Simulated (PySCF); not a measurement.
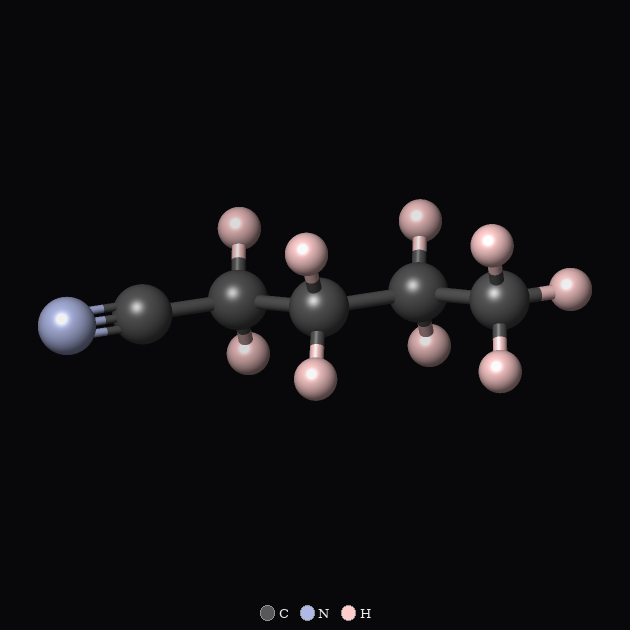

Ball-and-stick drawing of a structure.

The computed structure is the end point of a PBE0-D3(BJ)/def2-SVP optimisation. No frequency run is at hand to confirm it as a minimum.

Description:

Formula C5H9N. Its SMILES string is `CCCCC#N`. It has no ring. Among its groups: nitrile. This geometry has Cs symmetry. Coordination: 4 C tetrahedral; 1 C linear.

Run time: the PBE0-D3(BJ)/def2-SVP geometry optimisation behind this (15 atoms in its input) took 43 s of wall time on one thread of Arm Neoverse V1, with a peak memory of 0.48 GiB. The host was shared, so the time is rough.
